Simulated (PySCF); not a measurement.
## Atomic calculation for Be

System: Be, configuration 1s2 2s2, multiplicity 1.
Method: unrestricted BP86, x2c-SVPall, spin-free X2C-1e, Gaussian nucleus (PySCF).

**The program's output (extracts)**
```
damping factor = 0
level_shift factor = 0
DIIS = <class 'pyscf.scf.diis.CDIIS'>
diis_start_cycle = 1
diis_space = 10
diis_damp = 0
SCF conv_tol = 1e-09
SCF conv_tol_grad = None
number electrons alpha = 2  beta = 2
XC functionals = B88,P86
    A. D. Becke.,  Phys. Rev. A 38, 3098 (1988)
    J. P. Perdew.,  Phys. Rev. B 33, 8822 (1986)
cycle= 1 E= -14.6440894865093  delta_E= -0.000657  |g|= 0.00193  |ddm|= 0.105
cycle= 2 E= -14.6440991379583  delta_E= -9.65e-06  |g|= 0.000423  |ddm|= 0.0198
cycle= 3 E= -14.6440995390031  delta_E= -4.01e-07  |g|= 4.16e-06  |ddm|= 0.00325
cycle= 4 E= -14.6440995390489  delta_E= -4.59e-11  |g|= 2.67e-09  |ddm|= 3.52e-05
converged SCF energy = -14.6440995390489  <S^2> = -4.4408921e-16  2S+1 = 1
```

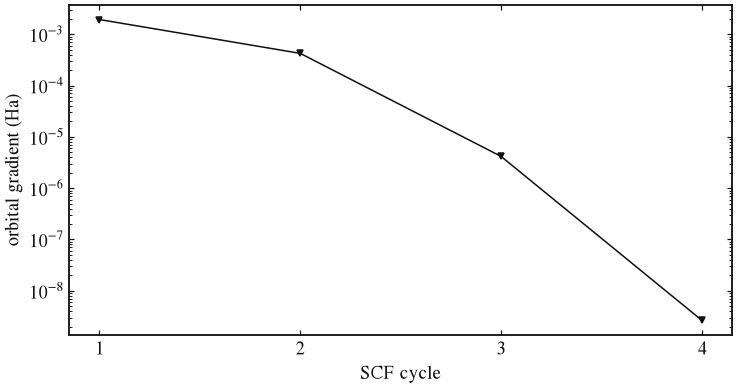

*Convergence: orbital gradient against the SCF cycle.*

The residual falls at every step. It goes from 0.0019 to 2.7×10⁻⁹ in 4 steps.

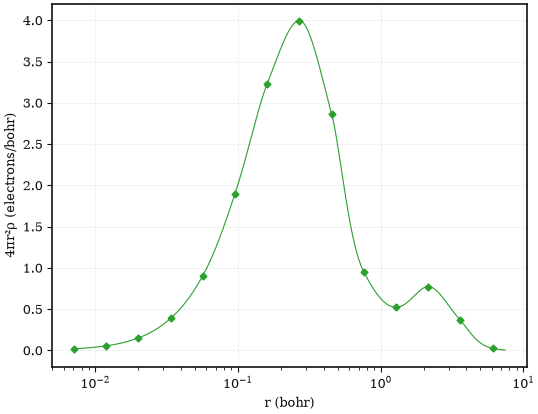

*Spherically averaged radial density 4πr²ρ of the mean field; markers are the stored points, which are sparse, and the line is a monotone interpolation between them.*

The largest stored value is 4.00 electrons/bohr at r = 0.27 bohr. Root-mean-square radii of the shells: 1s 0.489, 2s 2.88 bohr.

**Input**
```python
from pyscf import gto, scf, dft, mp, cc
import basis_set_exchange as bse
mol = gto.M(atom="Be 0 0 0", charge=0, spin=0, symmetry="D2h",
            basis=gto.basis.parse(bse.get_basis("x2c-SVPall", elements=["Be"], fmt="nwchem", header=False)),
            nucmod="G")
mf = dft.UKS(mol, xc="B88,P86").sfx2c1e()
mf.irrep_nelec = {'Ag': (2, 2)}
mf.kernel()
```

The script is an equivalent of what the driver set up; the driver started from orbitals of its own, so the log can be shorter than this script's would be, and it computed the properties (radii, ⟨L²⟩, response) afterwards. It also set what the script leaves out: ang = 14. It held the occupations shell by shell, which the script's counts by irreducible representation don't always enforce.

Launched within a batch (the task file carries these settings):
```bash
OMP_NUM_THREADS=1 python <driver script> TASK.json OUT
```

**Outcome**

| quantity | value |
| --- | --- |
| outcome | converged |
| total energy | −14.644100 hartree |
| SCF iterations | 4 |
| hardware | 1 thread of Arm Neoverse V1, 23 GiB of memory available, shared host |

**What is odd here**

The input is odd on purpose: angular grid far too coarse. The program ran to the end. The state is spherical (⟨L²⟩ = 0), so a coarse angular grid should matter little or not at all here.

Time and hardware: the PySCF run behind this took 0.02 s (wall time) on one thread of Arm Neoverse V1. The machine was shared, so the time is rough.
